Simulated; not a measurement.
**Run report: AlGa$_{2}$P$_{3}$, single-point calculation**

System: AlGa$_{2}$P$_{3}$ (Cmmm, 6 atoms in the cell).
Method: DFT, r2SCAN+rVV10, plane waves, PAW, no spin polarisation.

The structure was built on a prototype by a generator; it need not be a known phase. The geometry comes from this level: r2scan-rvv10. Figures and captions count atoms from 1; the log counts them from 0 in places.

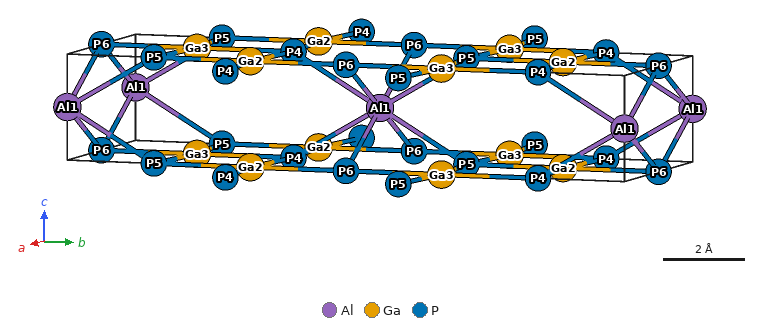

The structure as given in the input (ball-and-stick view of the cell 2 times as large as that of the calculation, set on its symmetry axes, seen slightly off an axis; bonded neighbours outside the cell are drawn too; atoms are numbered from 1 in the order of the input). An atom can appear more than once, as a periodic image.

**Results in brief**

```json
{"quantity": "outcome", "value": "converged"}
{"quantity": "space group (tolerance 0.01 Å)", "value": "Cmmm (65)"}
{"quantity": "electrons treated", "value": "44"}
{"quantity": "free energy", "value": "−10393.4677 eV"}
{"quantity": "Fermi energy", "value": "9.875 eV"}
{"quantity": "band gap", "value": "none (metallic)"}
{"quantity": "pressure", "value": "−0.02 GPa"}
{"quantity": "largest force (length of the vector)", "value": "0.004 eV/Å"}
{"quantity": "hardware", "value": "2 threads of Intel Xeon (Granite Rapids), 32 GiB of memory available, shared host"}
{"quantity": "wall time", "value": "17 s (CPU time 33 s)"}
{"quantity": "peak memory", "value": "1 GiB"}
```

**Input**
```yaml
crystal:
  lattice:
    - [2.4706673359, -7.3872449086, 0.0]
    - [2.4706673359, 7.3872449086, 0.0]
    - [0.0, 0.0, 2.6563364154]
  atoms:
    - { symbol: Al, position: [0.0, 0.0, 0.5] }
    - { symbol: Ga, position: [0.6714265759, 0.3285734241, 0.0] }
    - { symbol: Ga, position: [0.3285734241, 0.6714265759, 0.0] }
    - { symbol: P, position: [0.1552270784, 0.8447729216, 0.0] }
    - { symbol: P, position: [0.8447729216, 0.1552270784, 0.0] }
    - { symbol: P, position: [0.5, 0.5, 0.0] }
kpoints:
  mp_grid: { grid: [6, 6, 10] }
  band_path:
    path:
      - [0.0, 0.0, 0.0]
      - [-0.5, 0.5, 0.0]
      - [-0.2779642748, 0.7220357252, 0.0]
      - [0.2779642748, 0.2779642748, 0.0]
      - [0.0, 0.0, 0.5]
      - [0.2779642748, 0.2779642748, 0.5]
      - [-0.2779642748, 0.7220357252, 0.5]
      - [-0.5, 0.5, 0.5]
      - [0.0, 0.5, 0.0]
    npoints: 1
hamiltonian:
  xc: r2scan
  dispersion: rvv10
scf:
  occupations: { method: fermi_dirac, width: 0.03 }
  n_extra_bands: 5
output:
  forces: true
  stress: true
  eigenvalues: true
  write_density: true
  write_potential: true
  elf: true
  volumetric_format: npy
```

Command:
```bash
dft run input.yaml --threads 2 --pin off --max-ram 2211MiB --backend cpu --events-out ev --progress --plain --runs-dir out
```

**What the program printed**
```
scf.n_extra_bands = 5 over 22 filled bands (N_el = 44.0): the run solves 27 bands
Engine: dft, x86_64-unknown-linux-gnu
Pseudopotentials: kind: paw
Pseudopotential: Al, paw, valence charge 3, recommended cutoff 500 eV (meta_gga), Al.paw
Pseudopotential: Ga, paw, valence charge 13, recommended cutoff 500 eV (meta_gga), Ga.paw
Pseudopotential: P, paw, valence charge 5, recommended cutoff 500 eV (meta_gga), P.paw
Functional definition: r2SCAN+rVV10
  parameter k0 = 0.174
  parameter k1 = 0.065
  parameter a1 = 4.9479
  exchange = r2scan_x(k0 = k0, k1 = k1, a1 = a1)
  correlation = r2scan_c + rvv10(11.95, 0.0093)
Crystal: 6 atoms, lattice volume = 96.964 Å³
Basis set: ecut = 500 eV, 2427 PW (Γ), exchange–correlation on 256×256×96 points (64 copies of the dense FFT grid, shifted against one another)
Bands: 27, of which v1, the nominal top of the filled ones, is band 22 counted from 1 (21 counted from 0)
Symmetry: 8 space group operations
Space group: Cmmm (ITA 65), of the structure as read, at distance tolerance 4.6e-5 Å
k-points: 78 of 360
Non-local potential: Al, projectors of the file, l = 0: 2, l = 1: 2, l = 2: 1
Non-local potential: Ga, projectors of the file, l = 0: 2, l = 1: 2, l = 2: 3, l = 3: 1
Non-local potential: P, projectors of the file, l = 0: 2, l = 1: 2, l = 2: 2
PAW form: soft (Blöchl's): semilocal exchange-correlation on the pseudo side does not see the compensation charge
rVV10 density: all electrons in the spheres
PAW frozen core: Al, regenerated for the run's functional (the file was generated under x = pbe(κ = 0.804, μ = 0.2195149727645171), c = pbe(β = 0.06672455060314922))
PAW frozen core: Ga, regenerated for the run's functional (the file was generated under x = pbe(κ = 0.804, μ = 0.2195149727645171), c = pbe(β = 0.06672455060314922))
PAW frozen core: P, regenerated for the run's functional (the file was generated under x = pbe(κ = 0.804, μ = 0.2195149727645171), c = pbe(β = 0.06672455060314922))
PAW one-centre angular grid: Al, 302 points (default); XC on 160 Gauss nodes
PAW one-centre angular grid: Ga, 590 points (default); XC on 160 Gauss nodes
PAW one-centre angular grid: P, 302 points (default); XC on 160 Gauss nodes
Initial density: superposition of atomic densities (neutral atoms: chi_scale 0, normalization atom), corrected by the library's trained network
Initial wavefunctions: pseudopotential atomic-orbital guess
Functional: x = r2scan, c = r2scan + rvv10(b = 11.95, C = 0.0093); τ floored in thin density (d = 2e-4 eV/Å³)
SCF iter   1: F=—  HF=-10393.375345 eV  |F-HF|=—  |Δ(HF+E_count)|=         —  Δρ=7.30e-3  dr2=7.56e-2  dr2_τ=1.54e-2  ethr=1.77e-3  ⟨swp⟩=9.1  Hψ=11265  notcnv=0
preconditioner: auto → Kerker (q_TF=auto, 2.392 Å⁻¹)  [metal: Δε(μ)=0.037 eV  Ē_g=12.819 eV  σ=0.030 eV  W_gap=0.30  n_scr=14 (ndim 8)  ℏωp=25.0 eV  f_vac=0.000  D(μ)=1.85/eV (n_scr^D=12)]
SCF iter   2: F=—  HF=-10393.470518 eV  |F-HF|=—  |Δ(HF+E_count)|=   9.52e-2  Δρ=3.01e-3  dr2=1.81e-2  dr2_τ=2.62e-4  ethr=1.72e-4  ⟨swp⟩=2.6  Hψ=4864  notcnv=0  defer=43
SCF iter   3: F=—  HF=-10393.468772 eV  |F-HF|=—  |Δ(HF+E_count)|=   1.75e-3  Δρ=2.17e-3  dr2=8.89e-3  dr2_τ=7.31e-5  ethr=4.11e-5  ⟨swp⟩=2.4  Hψ=3593  notcnv=0  defer=43
SCF iter   4: F=—  HF=-10393.467589 eV  |F-HF|=—  |Δ(HF+E_count)|=   1.18e-3  Δρ=3.47e-4  dr2=2.73e-4  dr2_τ=1.00e-5  ethr=2.02e-5  ⟨swp⟩=2.0  Hψ=2924  notcnv=0  defer=43
SCF iter   5: F=—  HF=-10393.467638 eV  |F-HF|=—  |Δ(HF+E_count)|=   4.84e-5  Δρ=1.45e-4  dr2=3.12e-5  dr2_τ=6.86e-7  ethr=6.21e-7  ⟨swp⟩=2.1  Hψ=2761  notcnv=0  defer=43
SCF iter   6: F=—  HF=-10393.467651 eV  |F-HF|=—  |Δ(HF+E_count)|=   1.36e-5  Δρ=3.01e-5  dr2=1.64e-6  dr2_τ=6.69e-8  ethr=7.10e-8  ⟨swp⟩=2.0  Hψ=2767  notcnv=0  defer=43
SCF iter   7: F=—  HF=-10393.467652 eV  |F-HF|=—  |Δ(HF+E_count)|=   5.07e-7  Δρ=9.19e-6  dr2=1.35e-7  dr2_τ=1.45e-9  ethr=3.73e-9  ⟨swp⟩=2.7  Hψ=3845  notcnv=0  defer=43
SCF iter   8: F=-10393.467652 eV  HF=-10393.467652 eV  |F-HF|=3.42e-9  |Δ(HF+E_count)|=   5.22e-9  Δρ=2.04e-6  dr2=7.09e-9  dr2_τ=6.71e-11  ethr=2.27e-10  ⟨swp⟩=12.1  Hψ=14915  notcnv=0
SCF 1 converged in 8 iterations: F = -10393.467652 eV  dr2 = 7.09e-9
  greatest PAW one-centre occupation: 0.994 electrons in one spin orbital (limit 2), on the Ga atom at site 2 (counted from 0), in its partial waves of l = 2
```

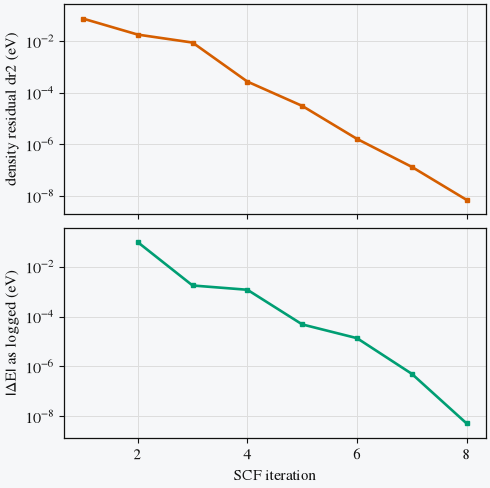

Convergence of the self-consistent field: density residual dr2 and size of the energy change against the SCF iteration. The residual falls at every step.

```
NSCF: frozen V_eff on 9 k-points
SCF converged after 8 iterations
Free energy (F): -10393.467652 eV
Harris-Foulkes:  -10393.467652 eV  (|F-HF|=3.42e-9)
Internal energy: -10393.462149 eV  (E = F + TS)
E sigma→0 (E₀):  -10393.464900 eV
Entropy (-TS):   -0.005503 eV (-0.917 meV/atom)
Fermi energy:    9.874635 eV
--- Per-component energies (eV) ---
  E_band       = -13.015359
  E_kinetic    = 464.518263
  E_local      = -4592.641538  (includes V_loc(G=0)·N_el)
  E_nonlocal   = 959.622475
  E_hartree    = 2178.017244
  E_xc         = -333.528134
  E_vxc        = -347.263331  (∫ρ·V_xc dr)
  E_paw        = -6204.099206  (= ΣΔE_a)
  E_vpaw       = -870.198080  (= ΣTr[D̂ρ^β])
  E_aug_tail   = -0.000024  (compensation charges beyond the density's cutoff)
  E_vtau       = 16.913586  (kinetic-family band-sum trace: ∫τ·v_τ [+ j·A + Jᵃ·Aᵃ] dr)
  E_ewald      = -2863.712454
  E_core_change = -1.638774  (= ΣΔE_core)
  E_smearing   = -0.005503  (= −TS)
  E_closure    = -0.000000  (closes the sum)
  Σ components = -10393.467652   (vs F -10393.467652, Δ=0.00e0)
--- Forces (eV/Å), atoms counted from 1 ---
  atom   1  Al     0.00000000     0.00000000     0.00000000
  atom   2  Ga     0.00000000    -0.00081019     0.00000000
  atom   3  Ga     0.00000000     0.00081019     0.00000000
  atom   4  P      0.00000000     0.00354114     0.00000000
  atom   5  P      0.00000000    -0.00354114     0.00000000
  atom   6  P      0.00000000     0.00000000     0.00000000
  max |Σ_I F_I| component: 0.00e0 eV/Å
--- Stress (GPa, compression-positive) ---
       -0.020677       0.000000       0.000000
        0.000000      -0.032127       0.000000
        0.000000       0.000000      -0.008109
  P = ⅓ Tr σ = -0.0203 GPa (-0.203 kbar)
--- Band table (eV; the first three rows and the last of 78) ---
  k-point 0: bands = ["-5.7588", "-5.7046", "-5.6529", "-5.4974", "-5.4118", "-5.3420", "-5.2411", "-5.2334", "-5.2334", "-5.2243", "-4.8733", "-2.8528", "-2.4161", "1.7213", "2.4483", "3.5274", "3.7883", "6.4195", "6.8757", "7.1448", "7.4976", "7.8711", "12.7696", "14.2577", "15.1978", "15.6571", "16.6479"]
  k-point 1: bands = ["-5.7134", "-5.6799", "-5.6090", "-5.4883", "-5.4080", "-5.3392", "-5.2667", "-5.2581", "-5.2567", "-5.2468", "-4.6650", "-2.6640", "-2.2165", "1.9251", "2.6469", "3.7213", "3.9803", "6.5990", "7.0546", "7.3375", "7.6789", "8.0649", "12.0898", "12.9707", "13.3144", "13.8359", "16.9475"]
  k-point 2: bands = ["-5.6285", "-5.5966", "-5.4866", "-5.4663", "-5.3980", "-5.3332", "-5.3306", "-5.3213", "-5.3159", "-5.3033", "-4.0456", "-2.0957", "-1.6251", "2.5327", "3.2463", "4.2915", "4.5330", "7.1219", "7.5723", "7.9001", "8.1952", "8.5978", "8.9639", "10.4042", "11.0063", "13.5671", "15.6903"]
  k-point 77: bands = ["-5.5321", "-5.4837", "-5.4789", "-5.4679", "-5.4531", "-5.4179", "-5.3727", "-5.3084", "-5.2708", "-5.1776", "-0.5363", "-0.2962", "2.2127", "2.7509", "3.1456", "5.0227", "6.1848", "6.2296", "7.2358", "7.6278", "7.9495", "8.5040", "8.9428", "9.3378", "9.5609", "11.0661", "11.4348"]
```

**File bands.tsv**
```
# k_distance	band_0	band_1	band_2	band_3	band_4	band_5	band_6	band_7	band_8	band_9	band_10	band_11	band_12	band_13	band_14	band_15	band_16	band_17	band_18	band_19	band_20	band_21	band_22	band_23	band_24	band_25	band_26
# fermi_ev = 9.874635
# lock_threshold_ev = 1e-6
# [0, 0, 0] at k_distance = 0.000000
# [-0.5, 0.5, 0] at k_distance = 0.425273
# [-0.2779642748, 0.7220357252, 0] at k_distance = 0.989934
# [0.2779642748, 0.2779642748, 0] at k_distance = 1.438362
# [0, 0, 0.5] at k_distance = 2.816196
# [0.2779642748, 0.2779642748, 0.5] at k_distance = 3.523091
# [-0.2779642748, 0.7220357252, 0.5] at k_distance = 3.971518
# [-0.5, 0.5, 0.5] at k_distance = 4.536180
# [0, 0.5, 0] at k_distance = 5.895649
# levels_relative_to = fermi_ev
# free_energy_ev = -10393.467652
# largest_residual_norms_ev = 2.390e-4 1.550e-3 1.494e-3 2.387e-4 1.498e-3 1.310e-3 1.549e-3 1.580e-3 2.635e-3 1.526e-3 6.567e-4 9.351e-4 8.336e-4 9.564e-4 1.135e-3 1.063e-3 1.053e-3 8.834e-4 1.299e-3 9.200e-4 1.083e-3 5.985e-4 1.486e-3 1.050e-3 7.699e-4 9.299e-4 8.895e-4
0.000000	-15.633428	-15.579205	-15.527528	-15.372052	-15.286399	-15.216654	-15.115691	-15.108028	-15.107986	-15.098962	-14.747906	-12.727477	-12.290751	-8.153311	-7.426346	-6.347216	-6.086375	-3.455136	-2.998934	-2.729829	-2.377006	-2.003505	2.895015	4.383071	5.323177	5.782443	6.773222
0.425273	-15.603081	-15.587679	-15.541748	-15.352678	-15.288876	-15.213831	-15.115490	-15.108289	-15.108011	-15.098964	-14.294105	-14.030301	-11.359037	-7.106880	-6.865121	-6.500107	-6.135539	-5.848567	-4.730314	-4.192843	1.244340	1.634741	3.799234	3.851394	4.678092	4.825403	5.275265
0.989934	-15.557277	-15.556660	-15.432973	-15.359360	-15.272312	-15.252471	-15.115100	-15.114619	-15.101609	-15.100614	-13.459759	-13.319443	-13.110472	-9.317455	-8.879284	-7.345132	-5.743834	-2.128262	-1.835829	-0.769958	1.116800	1.862334	2.430373	2.519415	4.605470	5.161997	5.169729
1.438362	-15.557277	-15.556660	-15.432973	-15.359360	-15.272312	-15.252471	-15.115100	-15.114619	-15.101609	-15.100614	-13.459759	-13.319443	-13.110472	-9.317455	-8.879284	-7.345132	-5.743834	-2.128262	-1.835829	-0.769958	1.116800	1.862334	2.430373	2.519415	4.605470	5.161997	5.169729
2.816196	-15.400106	-15.361883	-15.353441	-15.338622	-15.327889	-15.298439	-15.246194	-15.184246	-15.162398	-15.040047	-10.806761	-9.041532	-8.576210	-7.521600	-5.844183	-5.236452	-4.187720	-3.328061	-3.184475	-3.011031	-1.207457	-0.873756	-0.392500	-0.112346	1.278593	1.306196	1.479081
3.523091	-15.370252	-15.367599	-15.338033	-15.331230	-15.329005	-15.308106	-15.230976	-15.218349	-15.076380	-15.066431	-9.717866	-9.605515	-9.284281	-6.245825	-6.033718	-5.990657	-5.299172	-5.055202	-3.361647	-2.604300	-2.139540	-1.665969	-0.403771	0.834359	0.885150	2.766970	2.860374
3.971518	-15.370252	-15.367599	-15.338033	-15.331230	-15.329005	-15.308106	-15.230976	-15.218349	-15.076380	-15.066431	-9.717866	-9.605515	-9.284281	-6.245825	-6.033718	-5.990657	-5.299172	-5.055202	-3.361647	-2.604300	-2.139540	-1.665969	-0.403771	0.834359	0.885150	2.766970	2.860374
4.536180	-15.406769	-15.358332	-15.353582	-15.342518	-15.327734	-15.292493	-15.247347	-15.183007	-15.145429	-15.052228	-10.410925	-10.170832	-7.661938	-7.123707	-6.729081	-4.851941	-3.689859	-3.644986	-2.638852	-2.246861	-1.925096	-1.370638	-0.931833	-0.536858	-0.313691	1.191509	1.560124
5.895649	-15.560536	-15.552992	-15.410270	-15.380908	-15.265776	-15.259169	-15.114986	-15.114828	-15.101090	-15.101054	-13.499682	-13.278141	-13.029022	-9.794417	-8.293649	-7.990656	-4.348310	-3.886300	-1.251275	0.247550	0.334214	2.215219	2.370560	2.898998	3.798858	4.170435	5.148651
```

**File v_z.tsv**
```
# z_ang	v_es[eV]	v_tot[eV]
# format = dft-planar-average/11
# xc	r2scan
# density_cutoff_ev	2500
# datasets	Al=:simpson_from_first_knot:soft:shift=0	Ga=:simpson_from_first_knot:soft:shift=0	P=:simpson_from_first_knot:soft:shift=0
# lattice	2.470667336	-7.387244909	0.000000000
# lattice	2.470667336	7.387244909	0.000000000
# lattice	0.000000000	0.000000000	2.656336415
# sites	6
# site	13	0.000000000	0.000000000	1.328168208
# site	31	2.470667336	-2.532740200	0.000000000
# site	31	2.470667336	2.532740200	0.000000000
# site	15	2.470667336	5.093844019	0.000000000
# site	15	2.470667336	-5.093844019	0.000000000
# site	15	2.470667336	0.000000000	0.000000000
0.000000	-3.218245e0	-1.655665e1
0.110681	-2.959579e0	-1.622875e1
0.221361	-2.187081e0	-1.524107e1
0.332042	-9.353966e-1	-1.367972e1
0.442723	6.978067e-1	-1.162849e1
0.553403	2.554277e0	-9.266888e0
0.664084	4.437860e0	-6.910716e0
0.774765	6.143652e0	-4.649753e0
0.885445	7.510342e0	-2.717798e0
0.996126	8.485588e0	-1.297937e0
1.106807	9.125770e0	-1.824760e-1
1.217488	9.494443e0	4.432791e-1
1.328168	9.614868e0	5.582648e-1
1.438849	9.494443e0	4.432791e-1
1.549530	9.125770e0	-1.824760e-1
1.660210	8.485588e0	-1.297937e0
1.770891	7.510342e0	-2.717798e0
1.881572	6.143652e0	-4.649753e0
1.992252	4.437860e0	-6.910716e0
2.102933	2.554277e0	-9.266888e0
2.213614	6.978067e-1	-1.162849e1
2.324294	-9.353966e-1	-1.367972e1
2.434975	-2.187081e0	-1.524107e1
2.545656	-2.959579e0	-1.622875e1
```

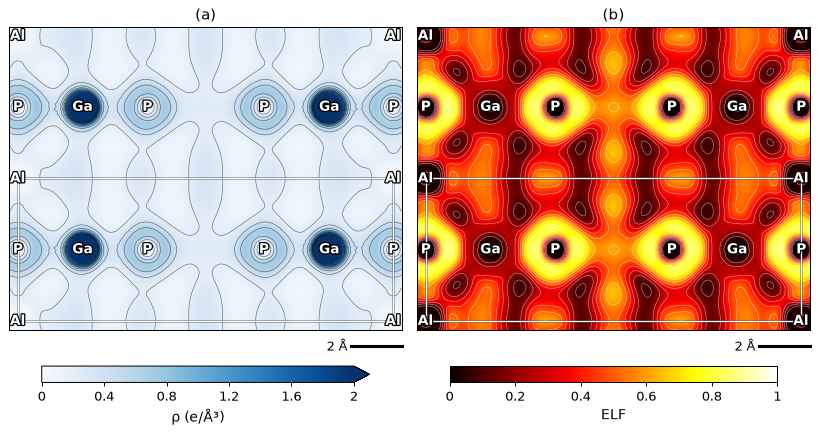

(a) valence pseudo-density; (b) ELF on the (101̄) plane of the conventional cell. Ga–P (2.53 Å): the density is about 0.37 e/Å³ at the midpoint; the ELF is about 0.65 at the midpoint. Al–P (2.81 Å): ρ is about 0.25 e/Å³ halfway; the ELF is about 0.60 at the midpoint. Away from the nuclei the density in this plane falls to 0.08 e/Å³ at its lowest. The fields are those of the smooth PAW valence density.

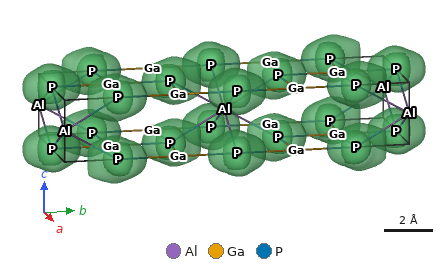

Isosurface of the electron localisation function at 0.7 (green), seen slightly off an axis. Core shells and regions of very low density are left out. Sticks mark near contacts. The outline is the cell set on symmetry axes. Along the contacts the grid gives the following. Ga–P (2.48 Å): the ELF is about 0.70 at the midpoint. Al–P (2.65 Å): the ELF is about 0.70 at the midpoint.
